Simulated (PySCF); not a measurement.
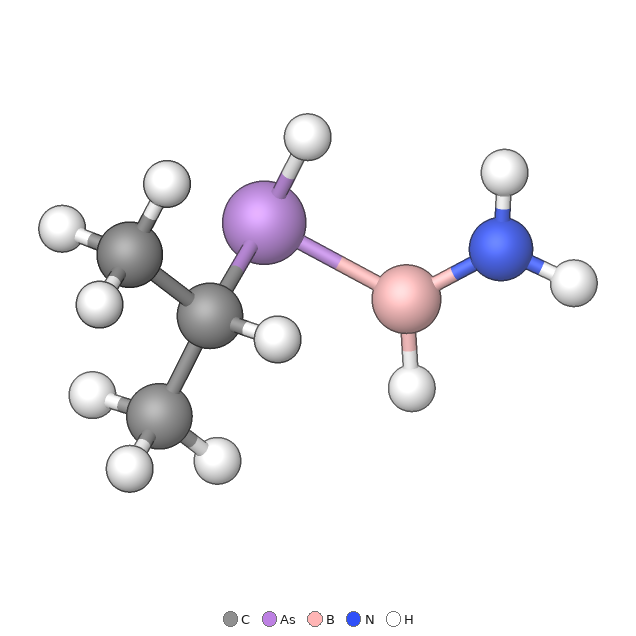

Every bond is drawn as one stick, whatever its order.

Computed geometry: GFN2-xTB optimisation. No frequency run is at hand to confirm it as a minimum.

Identify the structure.

Formula C3H11AsBN. Its SMILES string is `CC(C)[AsH]BN`. It has no ring. Among its groups: B–H bond. The point group is C1. Coordination: 3 C tetrahedral; 1 As trigonal pyramidal; 1 B trigonal planar; 1 N trigonal planar.

The parts below concern this one geometry. Atoms keep their numbers from picture to picture.

### Electronic properties

No frequency run is at hand to confirm it as a minimum. Level of theory: B3LYP/pcJ-1 (pcSseg-1 on As), gas phase (PySCF 2.14.0).

Question: Estimate the dipole moment.

Answer: 2.46 D.

Question: Estimate the HOMO–LUMO gap.

Answer: 6.13 eV.

Question: Estimate the HOMO energy (Kohn–Sham orbital).

Answer: −6.36 eV.

### Spin–spin coupling

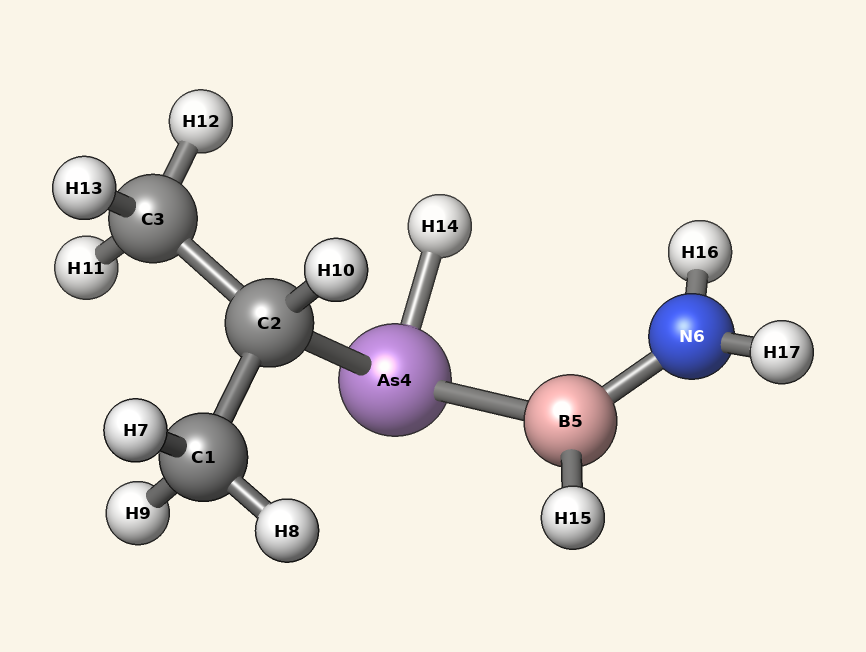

No frequency run is at hand to confirm it as a minimum. Properties computed with B3LYP/pcJ-1 (pcSseg-1 on As) indirect spin-spin coupling, non-relativistic, gas phase (PySCF 2.14.0). Isotopes: 11B, 13C, 1H, 15N.

Give the spin–spin coupling constants of these pairs, with the number of bonds between them: B5/N6, B5/H15, N6/H17, N6/H16, C2/B5, B5/H14, B5/H16, N6/H15, C2/N6, C3/B5, B5/H10, N6/H14.

```
   pair  bonds apart  J (Hz)
 B5, N6            1   −28.3
B5, H15            1   140.9
N6, H17            1   −85.1
N6, H16            1   −85.3
 C2, B5            2    −0.6
B5, H14            2    −5.1
B5, H16            2    −1.4
N6, H15            2    −2.6
 C2, N6            3    −0.9
 C3, B5            3     4.0
B5, H10            3     2.9
N6, H14            3    −5.0
```

### Quadrupole coupling

No frequency run is at hand to confirm it as a minimum. Electric field gradients from the ground-state density, B3LYP/pcJ-1 (pcSseg-1 on As) (PySCF 2.14.0), non-relativistic apart from any core potentials.

Give the largest field-gradient component, the quadrupole coupling constant and the asymmetry for 75As at As4 (Q = 314 mb), 11B at B5 (Q = 40.59 mb), 14N at N6 (Q = 20.44 mb), 2H at H7 (Q = 2.86 mb), 2H at H8 (Q = 2.86 mb), 2H at H9 (Q = 2.86 mb), 2H at H10 (Q = 2.86 mb).

```tsv
atom	V_zz (a.u.)	e²qQ/h (MHz)	η
As4	−2.705	−199.6	0.52
B5	0.384	3.66	0.18
N6	−0.580	−2.79	0.73
H7	0.300	0.202	0.03
H8	0.298	0.200	0.03
H9	0.297	0.200	0.03
H10	0.285	0.192	0.02
```

The geometry is semi-empirical. Around As, B such bond lengths and angles can be off by a tenth of an ångström or more and by several degrees, and values that hang on the shape move with them.

The PySCF run behind this (17 atoms in its input) took 2.4 min (wall time) on one thread (processor not recorded).
